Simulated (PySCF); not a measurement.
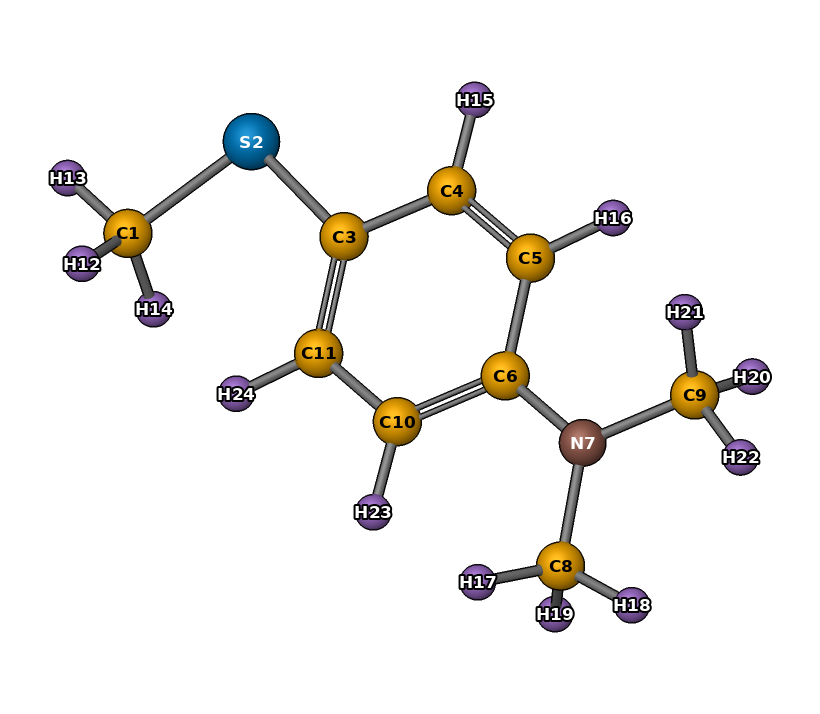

The questions are on isotropic NMR shieldings of the H atoms. The geometry was computed by an optimisation with PBE0-D3(BJ)/def2-SVP. No frequency run is at hand to confirm it as a minimum. Method: GIAO PBE0/pcSseg-1 NMR shielding, non-relativistic, IEF-PCM tetrahydrofuran (PySCF 2.14.0).

> Which H atom is the most shielded (lowest chemical shift)?

H13 (28.96 ppm).

> Which H atom is the least shielded (highest chemical shift)?

H15 (23.99 ppm).

> How wide is the range of H shifts?

4.97 ppm.

List the isotropic NMR shieldings of the H atoms.

```csv
atom,σ (ppm)
H12,28.83
H13,28.96
H14,28.87
H15,23.99
H16,24.59
H17,28.05
H18,28.36
H19,28.45
H20,28.34
H21,28.11
H22,28.37
H23,24.58
H24,24.32
```

The PBE0/pcSseg-1 NMR shielding run behind this (24 atoms in its input) took 74 s on one thread (processor not recorded).
